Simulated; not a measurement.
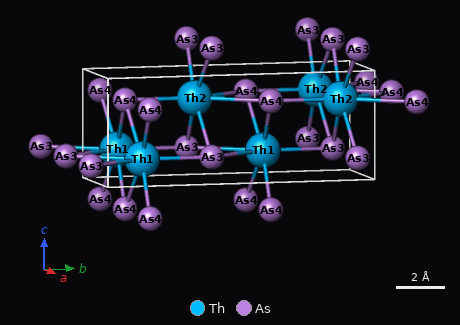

This is the input geometry for a relaxation of a crystal of ThAs (built on the CrB type). A ball-and-stick model of the conventional cell (2 times the calculation's cell), seen slightly off an axis. Lengths and directions refer to the drawn axes.

Case: volume × 1.020.

The calculation used an electronic-structure code, DFT PBE, scalar-relativistic, plane waves, PAW.

Input
```yaml
crystal:
  lattice:
    - [1.9817978332, -5.8165901779, 0.0]
    - [1.9817978332, 5.8165901779, 0.0]
    - [0.0, 0.0, 4.6022656442]
  atoms:
    - { symbol: Th, position: [0.8720746904, 0.1279253096, 0.25] }
    - { symbol: Th, position: [0.1279253096, 0.8720746904, 0.75] }
    - { symbol: As, position: [0.6108547977, 0.3891452023, 0.25] }
    - { symbol: As, position: [0.3891452023, 0.6108547977, 0.75] }
basis:
  ecutwfc: 420
  ecutrho_ratio: 4
kpoints:
  mp_grid: { grid: [10, 10, 8] }
hamiltonian:
  xc: pbe
scf:
  occupations: { method: gaussian, width: 0.05 }
output:
  forces: true
  stress: true
  eigenvalues: true
relax:
  f_tol: 0.01
  max_steps: 40
  cell: { stress_tol: 0.1, fix: [volume] }
```

**Where does the relaxation end?**

The largest moves relative to the cell, 0.015 Å, are those of As3 and As4. As4 goes along +b. Largest moves by element: As 0.015 Å, Th 0.013 Å. The drawn cell changes at constant volume: a 3.964 → 3.977 Å (+0.3 %), b 11.633 → 11.734 Å (+0.9 %), c 4.602 → 4.547 Å (−1.2 %). Among the contacts that change: Th1–As3 3.412 → 3.459 Å, Th1–As4 3.043 → 3.027 Å. The space group stays Cmcm (No. 63). After 3 accepted moves (5 points after the start) the energy has fallen by 3.5 meV per cell of the calculation. The largest force component goes from 0.043 to 0.001 eV/Å. Pressure: −1.88 GPa at the start and −1.42 GPa at the end. The line search rejected the trial step at point 3 of the run. At 1 point the geometry stayed and the basis and grid were re-selected for the new cell (energy shift of less than 0.05 meV per cell of the calculation at most each time). The run took about 3 core-minutes on a shared host.

Final geometry:

```
CELL_PARAMETERS angstrom
1.98850 -5.86685 0.00000
1.98850 5.86685 0.00000
0.00000 0.00000 4.54746
ATOMIC_POSITIONS crystal
Th 0.87100 0.12900 0.25000
Th 0.12900 0.87100 0.75000
As 0.61216 0.38784 0.25000
As 0.38784 0.61216 0.75000
```

After the run, drawn alike:

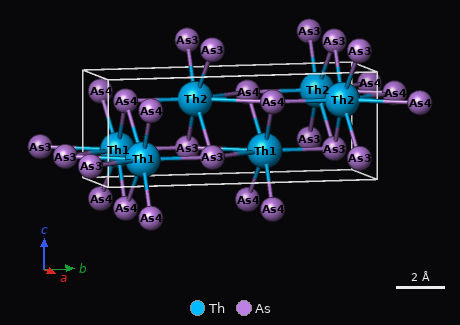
